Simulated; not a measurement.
**H2Br+ (singlet): trial inputs and their diagnosis at distance Br1–H2 = 3.207 Å**

2 inputs are run for H2Br+ (singlet) as typed; the log has to tell whether the result can be used and what must change.

Computed with an electronic-structure code, Gaussian basis. Level: the settings change from run to run.

24 further runs of the same task are left out: 21 that didn't finish, 3 set aside as unsound or not needed. Runs told in other sessions of the task aren't counted.

## 1. The geometry

The geometry derives from a PBE0/def2-TZVP stationary point (not a proven minimum). One bond is set to the value named and the two fragments are kept rigid. No spin-orbit coupling is included. The filled d shell of Br may be among the frozen orbitals whatever the setting's name suggests.

3 atoms, charge 1, spin multiplicity 1.

Atoms are counted from 1 here; the program's logs count them from 0.

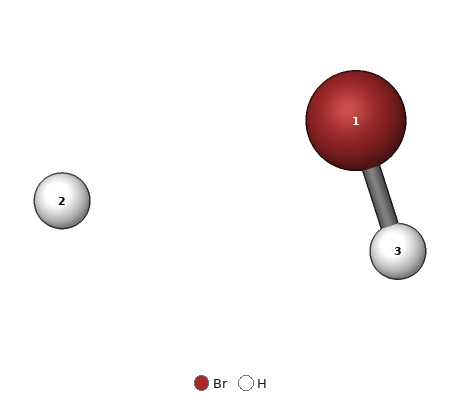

The geometry (bromine red, hydrogen white); atoms are numbered from 1 in the order of the file.

## 2. Try 1

File in.yaml:

```yaml
crystal:
  periodic: [false, false, false]
  atoms:
    - {symbol: Br, position_ang: [0.000000, -0.039583, 0.015647]}
    - {symbol: H, position_ang: [0.000000, 2.177167, -2.301866]}
    - {symbol: H, position_ang: [0.000000, 0.960792, 1.061494]}
basis:
  gaussian: {orbitals: "6-31G*"}
total_charge: 1
correlation: {active_space: {window: {electrons: 2, orbitals: 2}, states: [{multiplicity: 1, weights: [1, 1]}], root: 2}}
accuracy: high
scf: {omitted_lower_state_checks: [cluster_reference]}
```

Started as:

```
$ dft run in.yaml --threads 1 --pin off --events-out ev --progress --plain --max-ram 2393MiB
```

What it wrote:

```text
Error: the active space averages no state 2, counted from zero
```

Run time: 0.03 s. Hardware: 1 thread of AMD EPYC 9B14, shared host.

**Diagnosis.** The run was refused. The root asked for lies beyond the states averaged. To mend it, average more states or name a lower root.

## 3. Try 2

File in.yaml:

```yaml
crystal:
  periodic: [false, false, false]
  atoms:
    - {symbol: Br, position_ang: [0.000000, -0.039583, 0.015647]}
    - {symbol: H, position_ang: [0.000000, 2.177167, -2.301866]}
    - {symbol: H, position_ang: [0.000000, 0.960792, 1.061494]}
basis:
  gaussian: {orbitals: 6-31G, fitting: {mean_field: def2-universal-jkfit}}
total_charge: 1
magnetization: {spin_polarized: true, initial_magnetization: 1}
hamiltonian: {xc: {name: PBE0}}
correlation: {method: ccsd, electrons: all}
accuracy: high
```

Same command.

What it wrote:

```text
Error: a molecule whose nuclei and cores have a total charge of 37 cannot have a net charge of 1 together with 1 unpaired electrons
```

Wall time 0.03 s (1 thread of AMD EPYC 9B14, shared host).

Diagnosis: The run was refused. The number of unpaired electrons doesn't fit the electron count. Fix: make charge and initial_magnetization agree.

## 4. How the runs ended

| try | level | ended | cause | time |
| --- | --- | --- | --- | --- |
| 1 | CASSCF(2,2)/6-31G* | refused | the root asked for lies beyond the states averaged | 0.03 s |
| 2 | CCSD/6-31G | refused | the number of unpaired electrons doesn't fit the electron count | 0.03 s |

2 refused.
